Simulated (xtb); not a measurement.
CoN3H6: calculation of the molecule and its ions

The run: calculation of the molecule and its ions of CoN3H6 (Co(NH2)3), multiplicity 15, SMILES [NH2][Co]([NH2])[NH2]. Method and program: GFN1-xTB (xtb 6.7.1).

Some settings of this run were made unusual or wrong on purpose.

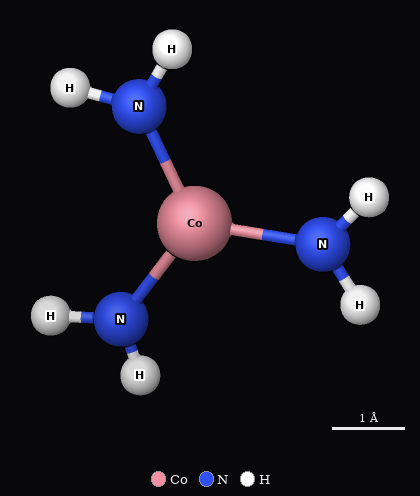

Fig. 1: The structure (ball-and-stick view, seen at an oblique angle). Sticks mark near contacts. Bond lengths as drawn: Co–N 1.86 Å and H–N 0.86 to 1.01 Å.

Outcome:

| quantity | value |
| --- | --- |
| outcome | converged |
| electrons treated | 30 |
| total energy | −14.188348 hartree |
| dispersion energy | −0.002498 hartree |
| basis functions | 34 |
| hardware | 1 thread of Intel Xeon @ 2.90GHz (Ice Lake), 16 GiB of memory available, shared host |
| peak memory | 0.072 GiB |

Diagnosis:

Some settings of this run were drawn to be unusual or wrong (max_iter set to 100; unpaired set to 14 (from 4)). It converged; results that depend on the unusual settings are not reference values.

Input (geo.gen):
```
10 C
 Co N H
   1  1     -0.15060500     -0.01490600     -0.01706000
   2  2      1.69639500     -0.02781600      0.18421000
   3  3      2.29589500     -0.84452600      0.18938000
   4  3      2.29709500      0.77838400      0.30933000
   5  2     -1.07752500      1.59469400     -0.00784000
   6  3     -0.67679500      2.51952400      0.09610000
   7  3     -2.07852500      1.71751400     -0.10583000
   8  2     -1.06974500     -1.61617600     -0.22763000
   9  3     -0.66702500     -2.54572600     -0.25030000
  10  3     -1.92037000     -1.70998000     -0.32497000
```

Run as:
```bash
xtb --vomega --uhf 14 --norestart --pop --iterations 100 --gfn 2 -- geo.gen > out.txt
```

What the program printed:
```
* xtb version 6.7.1
   ID    Z sym.   atoms
    1   27 Co     1
    2    7 N      2, 5, 8
    3    1 H      3, 4, 6, 7, 9, 10

           -------------------------------------------------
          |                Calculation Setup                |
           -------------------------------------------------

          program call               : xtb --vomega --uhf 14 --norestart --pop --iterations 100 --gfn 2 -- geo.gen
          coordinate file            : geo.gen
          omp threads                :                     1

           -------------------------------------------------
          |                 G F N 1 - x T B                 |
           -------------------------------------------------

      * Hamiltonian:
        H0-scaling (s, p, d)           1.850000    2.250000    2.000000
        zeta-weighting                 0.000000
      * Dispersion:
        s8                             2.400000
        a1                             0.630000
        a2                             5.000000
        s9                             0.000000
      * Repulsion:
        kExp                           1.500000
        rExp                           1.000000
      * Coulomb:
        alpha                          2.000000
        third order                    atomic
        anisotropic                    false
      * Halogen bond correction:
        rad-scale                      1.300000
        damping                        0.440000

          ...................................................
          :                      SETUP                      :
          :.................................................:
          :  # basis functions                  34          :
          :  # atomic orbitals                  33          :
          :  # shells                           21          :
          :  # electrons                        30          :
          :  # halogen bonds                     0          :
          :  max. iterations                   100          :
          :  Hamiltonian                  GFN1-xTB          :
          :  restarted?                      false          :
          :  GBSA solvation                  false          :
          :  PC potential                    false          :
          :  electronic temp.          300.0000000     K    :
          :  accuracy                    1.0000000          :
          :  -> integral cutoff          0.2500000E+02      :
          :  -> integral neglect         0.1000000E-07      :
          :  -> SCF convergence          0.1000000E-05 Eh   :
          :  -> wf. convergence          0.2000000E-04 e    :
          :  Broyden damping             0.4000000          :
          :  net charge                          0          :
          :  unpaired electrons                 14          :
          ...................................................

 iter      E             dE          RMSdq      gap      omega  full diag
   1    -14.0650436 -0.140650E+02  0.104E+01    0.16       0.0  T
   2    -13.3694808  0.695563E+00  0.109E+01    0.65       1.0  T
   3    -13.8938281 -0.524347E+00  0.666E+00    0.35       1.0  T
   4    -13.6748441  0.218984E+00  0.537E+00    0.53       1.0  T
   5    -14.0800387 -0.405195E+00  0.401E+00    0.40       1.0  T
   6    -14.0903050 -0.102663E-01  0.302E+00    0.57       1.0  T
   7    -14.2220238 -0.131719E+00  0.243E+00    0.25       1.0  T
   8    -14.2232761 -0.125229E-02  0.223E+00    0.18       1.0  T
   9    -14.2345534 -0.112773E-01  0.177E+00    0.25       1.0  T
  10    -14.2586200 -0.240666E-01  0.155E+00    0.22       1.0  T
  11    -14.3479636 -0.893436E-01  0.455E-01    0.02       1.0  T
  12    -14.3240709  0.238927E-01  0.944E-01    0.05       1.0  T
  13    -14.3340920 -0.100211E-01  0.772E-01    0.03       1.0  T
  14    -14.3415424 -0.745031E-02  0.558E-01    0.06       1.0  T
  15    -14.3414745  0.678123E-04  0.560E-01    0.06       1.0  T
  16    -14.3472798 -0.580525E-02  0.387E-01    0.04       1.0  T
  17    -14.3505337 -0.325387E-02  0.227E-01    0.03       1.0  T
  18    -14.3506982 -0.164584E-03  0.207E-01    0.03       1.0  T
  19    -14.3515953 -0.897045E-03  0.106E-01    0.02       1.0  T
  20    -14.3517579 -0.162654E-03  0.638E-02    0.02       1.0  T
  21    -14.3518051 -0.471958E-04  0.441E-02    0.02       1.0  T
  22    -14.3518596 -0.544345E-04  0.117E-02    0.02       2.7  T
  23    -14.3518656 -0.600786E-05  0.296E-03    0.01      10.7  T
  24    -14.3518653  0.255358E-06  0.393E-03    0.01       8.0  T
  25    -14.3518656 -0.281062E-06  0.201E-03    0.01      15.7  T
  26    -14.3518657 -0.594865E-07  0.103E-03    0.01      30.6  T
  27    -14.3518657 -0.384086E-07  0.191E-04    0.01     165.3  T
  28    -14.3518657 -0.295064E-09  0.885E-05    0.01     357.5  T

   *** convergence criteria satisfied after 28 iterations ***

         #    Occupation            Energy/Eh            Energy/eV
      -------------------------------------------------------------
         1        2.0000           -0.8444424             -22.9784
       ...           ...                  ...                  ...
        16        1.0000           -0.5055797             -13.7575
        17        1.0000           -0.5037616             -13.7080
        18        1.0000           -0.2178538              -5.9281
        19        1.0000           -0.1347504              -3.6667
        20        1.0000           -0.1273930              -3.4665
        21        1.0000           -0.1246713              -3.3925
        22        0.5692           -0.0682384              -1.8569 (HOMO)
        23        0.4308           -0.0677094              -1.8425 (LUMO)
        24        0.0000           -0.0556451              -1.5142
        25                         -0.0416122              -1.1323
        26                          0.2186725               5.9504
        27                          0.2235943               6.0843
       ...                                ...                  ...
        33                          0.9403204              25.5874
      -------------------------------------------------------------
                  HL-Gap            0.0005290 Eh            0.0144 eV
             Fermi-level           -0.3416808 Eh           -9.2976 eV

 SCC (total)                   0 d,  0 h,  0 min,  0.009 sec
 SCC setup                      ...        0 min,  0.000 sec (  0.723%)
 Dispersion                     ...        0 min,  0.000 sec (  0.268%)
 classical contributions        ...        0 min,  0.000 sec (  0.173%)
 integral evaluation            ...        0 min,  0.002 sec ( 18.059%)
 iterations                     ...        0 min,  0.004 sec ( 47.659%)
 molecular gradient             ...        0 min,  0.003 sec ( 32.112%)
 printout                       ...        0 min,  0.000 sec (  0.927%)

         :::::::::::::::::::::::::::::::::::::::::::::::::::::
         ::                     SUMMARY                     ::
         :::::::::::::::::::::::::::::::::::::::::::::::::::::
         :: total energy             -14.188348452651 Eh    ::
         :: gradient norm              0.257579775092 Eh/a0 ::
         :: HOMO-LUMO gap              0.014393878166 eV    ::
         ::.................................................::
         :: SCC energy               -14.351865695424 Eh    ::
         :: -> electrostatic           0.085290654040 Eh    ::
         :: repulsion energy           0.166015113752 Eh    ::
         :: dispersion energy         -0.002497870979 Eh    ::
         :: halogen bond corr.         0.000000000000 Eh    ::
         :: add. restraining           0.000000000000 Eh    ::
         :: total charge               0.000000000005 e     ::
         :::::::::::::::::::::::::::::::::::::::::::::::::::::

           -------------------------------------------------
          |        vertical delta SCC IP calculation        |
           -------------------------------------------------

 iter      E             dE          RMSdq      gap      omega  full diag
   1    -14.1794291 -0.141794E+02  0.105E+00    1.54       0.0  T
   2    -14.1716323  0.779678E-02  0.103E+00    1.40       1.0  T
   3    -14.1327381  0.388942E-01  0.155E+00    1.48       1.0  T
   4    -14.1592970 -0.265589E-01  0.105E+00    1.37       1.0  T
   5    -14.1778271 -0.185301E-01  0.351E-01    1.47       1.0  T
   6    -14.1741350  0.369206E-02  0.509E-01    1.43       1.0  T
   7    -14.1795924 -0.545736E-02  0.229E-01    1.44       1.0  T
   8    -14.1807036 -0.111125E-02  0.851E-02    1.46       1.0  T
   9    -14.1807858 -0.821960E-04  0.688E-02    1.45       1.0  T
  10    -14.1808628 -0.769946E-04  0.289E-02    1.45       1.1  T
  11    -14.1808780 -0.151216E-04  0.132E-02    1.46       2.4  T
  12    -14.1808815 -0.356068E-05  0.484E-03    1.46       6.5  T
  13    -14.1808821 -0.566985E-06  0.837E-04    1.45      37.8  T
  14    -14.1808821 -0.116437E-07  0.528E-04    1.45      59.9  T
  15    -14.1808821 -0.551496E-08  0.122E-04    1.45     259.1  T
  16    -14.1808821 -0.285914E-09  0.531E-05    1.45     595.4  T
     SCC iter.                  ...        0 min,  0.003 sec
     gradient                   ...        0 min,  0.003 sec
------------------------------------------------------------------------
empirical IP shift (eV):    4.8455
delta SCC IP (eV):   -0.1928
------------------------------------------------------------------------
           -------------------------------------------------
          |        vertical delta SCC EA calculation        |
           -------------------------------------------------

 iter      E             dE          RMSdq      gap      omega  full diag
   1    -14.8132855 -0.148133E+02  0.192E+00    0.09       0.0  T
   2    -14.7740924  0.391932E-01  0.236E+00    0.22       1.0  T
   3    -14.8425270 -0.684347E-01  0.119E+00    0.06       1.0  T
   4    -14.8078330  0.346940E-01  0.152E+00    0.25       1.0  T
   5    -14.8217600 -0.139270E-01  0.122E+00    0.18       1.0  T
   6    -14.8330749 -0.113149E-01  0.968E-01    0.09       1.0  T
   7    -14.8266882  0.638669E-02  0.100E+00    0.12       1.0  T
   8    -14.8534709 -0.267827E-01  0.263E-01    0.03       1.0  T
   9    -14.8543326 -0.861765E-03  0.167E-01    0.02       1.0  T
  10    -14.8544235 -0.908883E-04  0.162E-01    0.02       1.0  T
  11    -14.8551207 -0.697174E-03  0.194E-02    0.02       1.6  T
  12    -14.8550426  0.781086E-04  0.564E-02    0.02       1.0  T
  13    -14.8551232 -0.805726E-04  0.133E-02    0.02       2.4  T
  14    -14.8551267 -0.350876E-05  0.812E-03    0.02       3.9  T
  15    -14.8551282 -0.150640E-05  0.167E-03    0.02      18.9  T
  16    -14.8551283 -0.644035E-07  0.711E-04    0.02      44.5  T
  17    -14.8551283 -0.130312E-07  0.216E-04    0.02     146.5  T
  18    -14.8551283 -0.691237E-09  0.792E-05    0.02     399.5  T
  19    -14.8551283 -0.165965E-09  0.543E-06    0.02    5828.2  T
     SCC iter.                  ...        0 min,  0.003 sec
     gradient                   ...        0 min,  0.003 sec
------------------------------------------------------------------------
empirical EA shift (eV):    4.8455
delta SCC EA (eV):    8.8490
------------------------------------------------------------------------

------------------------------------------------------------------------
Calculation of global electrophilicity index (IP+EA)²/(8·(IP-EA))
Global electrophilicity index (eV):   -1.0359
------------------------------------------------------------------------
           -------------------------------------------------
          |                Property Printout                |
           -------------------------------------------------

    * Orbital Energies and Occupations

         #    Occupation            Energy/Eh            Energy/eV
      -------------------------------------------------------------
         1        2.0000           -0.6229381             -16.9510
       ...           ...                  ...                  ...
        10        1.0000           -0.3727806             -10.1439
        11        1.0000           -0.3726990             -10.1417
        12        1.0000           -0.3307555              -9.0003
        13        1.0000           -0.3230668              -8.7911
        14        1.0000           -0.3008598              -8.1868
        15        1.0000           -0.3003378              -8.1726
        16        1.0000           -0.2761744              -7.5151
        17        1.0000           -0.2749995              -7.4831
        18        1.0000            0.0003468               0.0094
        19        1.0000            0.0696832               1.8962
        20        1.0000            0.0775456               2.1101
        21        1.0000            0.0811536               2.2083
        22        0.5862            0.1373564               3.7377 (HOMO)
        23        0.4138            0.1380178               3.7557 (LUMO)
        24                          0.1562952               4.2530
        25                          0.1723867               4.6909
        26                          0.4318214              11.7505
        27                          0.4368588              11.8875
        28                          0.5005520              13.6207
        29                          0.6729902              18.3130
        30                          0.6885220              18.7356
        31                          0.7768992              21.1405
        32                          0.7803784              21.2352
        33                          1.1495355              31.2805
      -------------------------------------------------------------
                  HL-Gap            0.0006614 Eh            0.0180 eV
             Fermi-level           -0.1222795 Eh           -3.3274 eV

  Mulliken/CM5 charges         n(s)   n(p)   n(d)
     1Co    0.33637  0.68216   0.318  1.776  6.570
     2N     0.01475 -0.46657   1.579  3.406  0.000
     3H    -0.23503 -0.05202   1.235  0.000  0.000
     4H    -0.22695 -0.04396   1.227  0.000  0.000
     5N     0.01816 -0.46322   1.580  3.402  0.000
     6H    -0.23956 -0.05662   1.240  0.000  0.000
     7H    -0.23842 -0.05548   1.238  0.000  0.000
     8N     0.02725 -0.53692   1.544  3.428  0.000
     9H    -0.23407 -0.05114   1.234  0.000  0.000
    10H    -0.22250  0.04376   1.223  0.000  0.000

Wiberg/Mayer (AO) data.
largest (>0.10) Wiberg bond orders for each atom

 ---------------------------------------------------------------------------
     #   Z sym  total        # sym  WBO       # sym  WBO       # sym  WBO
 ---------------------------------------------------------------------------
     1  27 Co   3.025 --     2 N    0.863     5 N    0.854     8 N    0.830
                            10 H    0.114
     2   7 N    2.437 --     1 Co   0.863     4 H    0.758     3 H    0.753
     3   1 H    1.089 --     2 N    0.753     4 H    0.212
     4   1 H    1.123 --     2 N    0.758     3 H    0.212
     5   7 N    2.423 --     1 Co   0.854     7 H    0.753     6 H    0.751
     6   1 H    1.118 --     5 N    0.751     7 H    0.195
     7   1 H    1.128 --     5 N    0.753     6 H    0.195
     8   7 N    2.459 --     1 Co   0.830    10 H    0.814     9 H    0.753
     9   1 H    1.096 --     8 N    0.753    10 H    0.204
    10   1 H    1.202 --     8 N    0.814     9 H    0.204     1 Co   0.114
 ---------------------------------------------------------------------------

Topologies differ in total number of bonds
Writing topology from bond orders to xtbtopo.mol

 dipole moment from electron density (au)
     X       Y       Z
   0.1405  -0.0831   0.0099  total (Debye):    0.416

           -------------------------------------------------
          | TOTAL ENERGY              -14.691611025999 Eh   |
          | GRADIENT NORM               0.267821819428 Eh/α |
          | HOMO-LUMO GAP               0.017998273789 eV   |
           -------------------------------------------------

------------------------------------------------------------------------
------------------------------------------------------------------------
 total:
 *  cpu-time:     0 d,  0 h,  0 min,  0.031 sec
 * ratio c/w:     1.000 speedup
 SCF:
 *  cpu-time:     0 d,  0 h,  0 min,  0.025 sec
 * ratio c/w:     1.000 speedup
```

Standard error:
```
normal termination of xtb
```
